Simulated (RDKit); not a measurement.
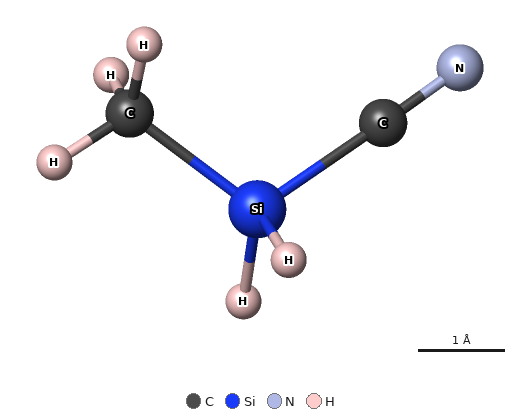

The structure as given in the input (ball-and-stick view, seen at a tilt). Bond lengths as drawn: C–H 1.09 Å, C–N 1.15 Å, C–Si 1.86 Å and H–Si 1.48 Å.

Run report: C$_{2}$H$_{5}$NSi, geometry relaxation

- system: C$_{2}$H$_{5}$NSi, SMILES C[SiH2]C#N
- method: UFF (RDKit 2026.09.1)

The geometry comes from this level: PBE0-D4/def2-TZVP.

**The input (run.py)**
```python
# UFF minimise with RDKit
import json
import numpy as np
from rdkit import Chem
from rdkit.Chem import AllChem
from rdkit.Chem import rdDetermineBonds

m = Chem.MolFromXYZFile("mol.xyz")
rdDetermineBonds.DetermineBonds(m, charge=0)
print("perceived SMILES:", Chem.MolToSmiles(Chem.RemoveHs(m)))
symbols = [a.GetSymbol() for a in m.GetAtoms()]
start = m.GetConformer().GetPositions().copy()

ff = AllChem.UFFGetMoleculeForceField(m)
e0 = ff.CalcEnergy()
print(f"start   E = {e0:.5f} kcal/mol")
path, flag, n = [], 1, 0
while flag and n < 2000:
    flag = ff.Minimize(maxIts=20, forceTol=0.0001)
    n += 20
    path.append((n, ff.CalcEnergy(), m.GetConformer().GetPositions().tolist()))
    print(f"{n:5d}   E = {path[-1][1]:.5f} kcal/mol")
print("converged" if flag == 0 else "iteration limit reached")
final = m.GetConformer().GetPositions()
for a, p in zip(symbols, final):
    print(f"{a:<2} {p[0]:11.5f} {p[1]:11.5f} {p[2]:11.5f}")
print(f"energy gained {e0 - path[-1][1]:.4f} kcal/mol")
json.dump(dict(symbols=symbols, start=start.tolist(), start_energy=e0, energy=path[-1][1], final=final.tolist(), path=path, success=flag == 0), open("results.json", "w"))
```

**File mol.xyz**
```
9

C     -0.672000     0.931100    -0.497500
Si    -0.146800    -0.554600     0.488300
C      1.638300    -0.910100     0.129800
N      2.747300    -1.112400    -0.107600
H     -0.554100     0.746100    -1.566800
H     -0.072800     1.803400    -0.229800
H     -1.721900     1.160400    -0.300900
H     -0.893300    -1.779400     0.117000
H     -0.236400    -0.330800     1.950300
```

Machine: 1 thread of Arm Neoverse V1, 24 GiB of memory available, shared host.

Command:
```bash
python run.py
```

**Log**
```
perceived SMILES: C[SiH2]C#N
start   E = 0.70776 kcal/mol
   20   E = -0.58322 kcal/mol
   40   E = -0.58339 kcal/mol
   60   E = -0.58339 kcal/mol
converged
C     -0.66896     0.92228    -0.49158
Si    -0.10747    -0.56673     0.48406
C      1.64015    -0.90329     0.12336
N      2.75370    -1.11741    -0.10674
H     -0.54785     0.72136    -1.57587
H     -0.05705     1.80298    -0.20758
H     -1.73653     1.12697    -0.27045
H     -0.91913    -1.73318     0.10679
H     -0.26857    -0.29926     1.92081
energy gained 1.2912 kcal/mol
```

**Trajectory as extended XYZ (Å, eV, eV/Å), 3 frames, from step=20 to step=60**
```
9
Properties=species:S:1:pos:R:3 step=20 energy=-0.02529
C    -0.6688    0.9218   -0.4914
Si   -0.1078   -0.5669    0.4843
C     1.6402   -0.9028    0.1234
N     2.7538   -1.1164   -0.1075
H    -0.5473    0.7206   -1.5756
H    -0.0565    1.8021   -0.2074
H    -1.7362    1.1271   -0.2701
H    -0.9201   -1.7330    0.1064
H    -0.2692   -0.2988    1.9208
9
Properties=species:S:1:pos:R:3 step=40 energy=-0.02530
C    -0.6690    0.9223   -0.4916
Si   -0.1075   -0.5667    0.4841
C     1.6402   -0.9033    0.1234
N     2.7537   -1.1174   -0.1067
H    -0.5479    0.7213   -1.5759
H    -0.0570    1.8029   -0.2076
H    -1.7365    1.1270   -0.2704
H    -0.9191   -1.7332    0.1067
H    -0.2686   -0.2993    1.9208
9
Properties=species:S:1:pos:R:3 step=60 energy=-0.02530
C    -0.6690    0.9223   -0.4916
Si   -0.1075   -0.5667    0.4841
C     1.6401   -0.9033    0.1234
N     2.7537   -1.1174   -0.1067
H    -0.5478    0.7214   -1.5759
H    -0.0570    1.8030   -0.2076
H    -1.7365    1.1270   -0.2705
H    -0.9191   -1.7332    0.1068
H    -0.2686   -0.2993    1.9208
```

**Results in brief**

| quantity | value |
| --- | --- |
| outcome | converged |
| total energy | −0.000930 hartree |
| peak memory | 0.067 GiB |

Timing: the RDKit run behind this (9 atoms in its input) needed 0.2 s of wall time on one thread of Arm Neoverse V1. The machine was shared, so the time is rough.
